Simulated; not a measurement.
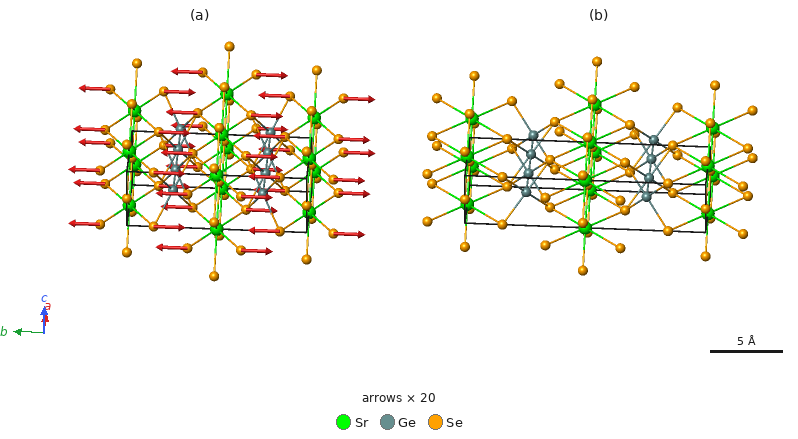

The structure of a crystal of SrGe$_{2}$Se$_{3}$ (built on the CeAl2Cu3-65 type type) before (left) and after (right) a relaxation, at one scale. The red arrows give the displacements (the part carried along by the change of the cell is left out), 20 times their true length.

The picture is a ball-and-stick view of the conventional cell (2 times the calculation's cell), repeated 2 × 1 × 1 with one cell outlined, seen from a free direction. Lengths and directions refer to the drawn axes.

Computed with an electronic-structure code, DFT, r2SCAN+rVV10, plane waves, PAW.

Input file:
```yaml
crystal:
  lattice:
    - [2.5437474015, -6.2818019814, 0.0]
    - [2.5437474015, 6.2818019814, 0.0]
    - [0.0, 0.0, 4.5304965793]
  atoms:
    - { symbol: Sr, position: [0.5, 0.5, 0.0] }
    - { symbol: Ge, position: [0.0, 0.5, 0.5] }
    - { symbol: Ge, position: [0.5, 0.0, 0.5] }
    - { symbol: Se, position: [0.1492481565, 0.8507518435, 0.0] }
    - { symbol: Se, position: [0.8507518435, 0.1492481565, 0.0] }
    - { symbol: Se, position: [0.0, 0.0, 0.5] }
kpoints:
  mp_grid: { grid: [6, 6, 6] }
hamiltonian:
  xc: r2scan
  dispersion: rvv10
scf:
  occupations: { method: fermi_dirac, width: 0.03 }
relax:
  f_tol: 0.01
  cell: {}
  max_steps: 120
```

Command:
```bash
dft run input.yaml --threads 2 --pin off --max-ram 2211MiB --backend cpu --events-out ev --progress --plain --runs-dir out
```

### Describe what moved and what it gained.

The run was cut off at its time limit before the relaxation converged, so the last structure is only a point on the way. The largest moves relative to the cell, 0.11 Å, are those of Se4 and Se5. Se5 goes along +b. Ge and Sr stay in place. The drawn cell changes as follows: a 5.087 → 4.748 Å (−6.7 %), b 12.564 → 16.825 Å (+33.9 %), c 4.530 → 3.998 Å (−11.8 %); the volume changes by +10.3 %. Among the contacts that change: Sr1–Se4 3.160 → 3.538 Å, Se4–Se6 2.941 → 3.298 Å, Sr1–Se6 3.406 → 3.104 Å, Ge2–Ge3 2.544 → 2.374 Å. Among the angles between lasting bonds that change: Sr1–Se4–Sr1 107.2° → 84.3°, Ge2–Se4–Ge3 128.0° → 111.5°, Sr1–Se4–Ge2 84.6° → 97.7°. The space group stays Cmmm (No. 65). Over 10 accepted moves (12 points after the start) the energy falls by 121 meV per atom. The largest force component goes from 0.074 to 0.014 eV/Å. Pressure: 1.18 GPa at the start and 0.12 GPa at the end. The line search rejected the trial step at point 7 of the run, counted from 0. At 1 point the geometry stayed and the basis and grid were re-selected for the new cell (energy shift of 5.1 meV per atom at most each time). Cost: 12 min on 2 threads of Arm Neoverse N1, on a shared host, peak memory 1.6 GiB.
